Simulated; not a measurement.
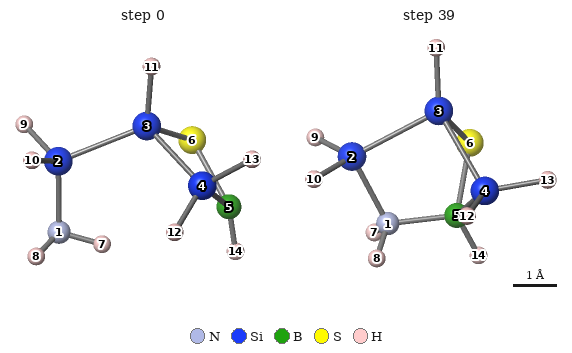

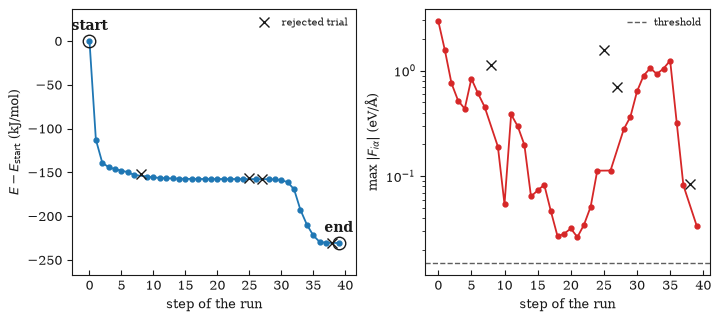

First and last geometry of a relaxation of BSi₃NH₈S, with the history of the run. A ball-and-stick model, seen at a tilt.

The run was meant to prepare an end point of a later path (inversion) calculation, from a guessed geometry; whether the relaxed structure still is that end point isn't judged here.

Method: RKS PBE-D4/def2-SVP.

Input file:
```yaml
crystal:
  periodic: [false, false, false]
  atoms:
    - { symbol: "N", position_ang: [0.671, -1.9657, -0.6943] }
    - { symbol: Si, position_ang: [1.2705, -1.0692, 0.7232] }
    - { symbol: Si, position_ang: [0.0279, 0.7692, 1.0908] }
    - { symbol: Si, position_ang: [-0.3071, 1.8166, -0.7235] }
    - { symbol: B, position_ang: [-2.1571, 0.9414, -0.7944] }
    - { symbol: S, position_ang: [-2.0141, 0.3461, 1.0578] }
    - { symbol: H, position_ang: [-0.0217, -1.3196, -1.15181] }
    - { symbol: H, position_ang: [1.42886, -2.16297, -1.2981] }
    - { symbol: H, position_ang: [1.211, -1.9318, 1.9403] }
    - { symbol: H, position_ang: [2.673, -0.6818, 0.4945] }
    - { symbol: H, position_ang: [0.4546, 1.6213, 2.2527] }
    - { symbol: H, position_ang: [0.5038, 1.3873, -1.8122] }
    - { symbol: H, position_ang: [-0.5345, 3.2858, -0.5402] }
    - { symbol: H, position_ang: [-2.687, 0.4326, -1.6886] }
basis:
  gaussian: { orbitals: def2-SVP }
hamiltonian:
  xc: pbe
  dispersion: d4
relax:
  f_tol: 0.015
  max_steps: 40
```

Launched with:
```bash
dft run input.yaml --threads 2 --pin off --max-ram 3072MiB --backend cpu --events-out ev --progress --plain --runs-dir out
```

Read the history and describe the run.

Answer. The relaxation stopped without meeting its thresholds, so the last structure isn't shown to be converged. It used up its limit of 40 steps. Over 35 accepted moves (39 points after the start) the energy falls by 230.6 kJ/mol. Largest force component: 3 eV/Å at the start, 0.034 eV/Å at the end. The line search rejected the trial steps at points 8, 25, 27, 38 of the run, counted from 0. The largest move after the best rigid fit is that of B5, 1.41 Å. By element the largest moves are B 1.41 Å, H 1.29 Å, N 1.03 Å, Si 0.47 Å, S 0.24 Å. Among the contacts that change: N1–B5 4.057 → 1.637 Å, Si2–B5 4.254 → 2.910 Å, Si3–Si4 2.122 → 2.333 Å, N1–Si2 1.781 → 1.902 Å. New bonds form: N1–B5 (4.06 → 1.64 Å). Among the angles between lasting bonds that change: Si4–Si3–H11 115.2° → 139.9°, Si2–Si3–S6 111.9° → 89.8°, N1–Si2–Si3 110.8° → 92.6°. Among other motions, torsion angles change about Si3–S6 by about 35°. Cost: 2.7 min on 2 threads of Arm Neoverse V1, with other jobs on the host, peak memory 0.2 GiB.

```
step  E − E(0), kJ/mol  largest force component, eV/Å      note
   0              0.00                         2.9646          
   1           -112.57                         1.5647          
   2           -138.88                         0.7594          
   3           -144.02                         0.5200          
   4           -146.27                         0.4359          
   5           -147.98                         0.8408          
   6           -149.68                         0.6088          
   7           -152.85                         0.4546          
   8           -152.33                         1.1370  rejected
   9           -154.68                         0.1911          
  10           -155.72                         0.0543          
  12           -156.63                         0.2970          
  13           -156.85                         0.1984          
  15           -157.29                         0.0734          
  16           -157.41                         0.0830          
  18           -157.48                         0.0271          
  19           -157.50                         0.0285          
  21           -157.53                         0.0265          
  22           -157.54                         0.0348          
  24           -157.58                         0.1129          
  25           -155.89                         1.5846  rejected
  27           -157.57                         0.7034  rejected
  28           -157.69                         0.2788          
  30           -158.83                         0.6360          
  31           -161.11                         0.9000          
  33           -192.83                         0.9297          
  34           -209.53                         1.0484          
  36           -229.27                         0.3178          
  37           -230.30                         0.0818          
  39           -230.56                         0.0340
```
